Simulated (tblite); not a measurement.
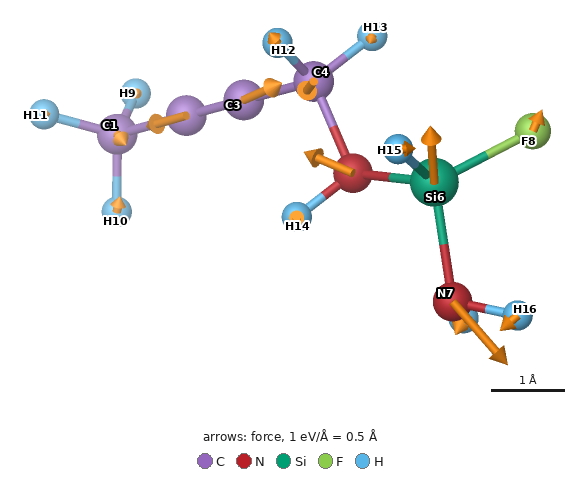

Starting geometry of C$_{4}$H$_{9}$FN$_{2}$Si with the computed forces as orange arrows. The picture is a ball-and-stick view, seen from a free direction.

The calculation used tblite, GFN2-xTB geometry optimisation, gas phase. 

**What follows when this structure is relaxed?**

It isn't relaxed: the largest force vector, on an N atom, is 2.34 eV/Å. The final displacements have little in common with the starting forces (cosine between the two patterns 0.17). After 106 geometry steps the energy has fallen by 49.2 kJ/mol. The largest move after the best rigid fit is that of an H atom, 0.68 Å. Largest moves by element: H 0.68 Å, F 0.58 Å, N 0.28 Å, C 0.24 Å, Si 0.16 Å. Among the contacts that change: N–Si 1.673 → 1.713 Å, C–C 1.483 → 1.453 Å, C–H 1.084 → 1.102 Å, F–Si 1.603 → 1.621 Å. Among the angles between lasting bonds that change: Si–N–H 105.5° → 119.2°, Si–N–H 107.0° → 118.1°, F–Si–H 114.0° → 102.9°.

Time and hardware: the GFN2-xTB geometry optimisation behind this (17 atoms in its input) took 1.2 s of wall time on one thread of Arm Neoverse N1, with a peak memory of 0.18 GiB. The host was shared, so the time is rough.
